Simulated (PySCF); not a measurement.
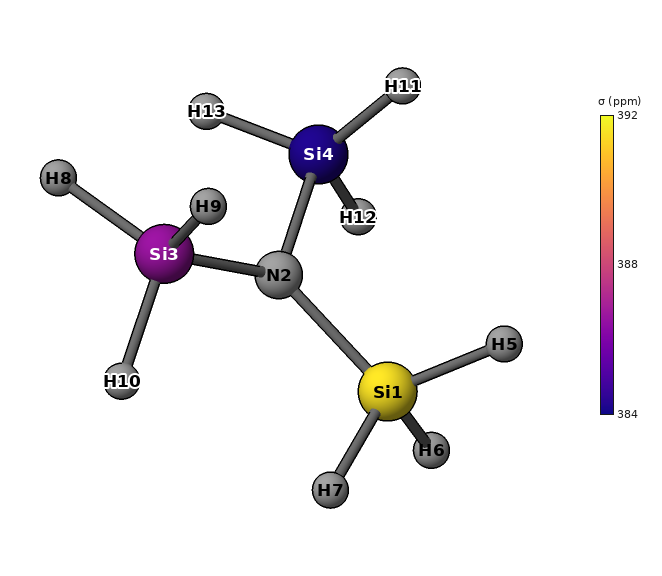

Atoms are coloured by their isotropic NMR shieldings (Si only, the others grey). Geometry: a distorted geometry made from a computed GFN2-xTB structure, not a minimum. Level of theory: GIAO PBE0/pcSseg-1 NMR shielding, non-relativistic, gas phase (PySCF 2.14.0).

List the isotropic NMR shieldings of the Si atoms.

| atom | σ (ppm) |
| --- | --- |
| Si1 | 391.5 |
| Si3 | 386.6 |
| Si4 | 384.2 |

Cost: the PBE0/pcSseg-1 NMR shielding run behind this (13 atoms in its input) took 12 s (wall time) on one thread (processor not recorded).
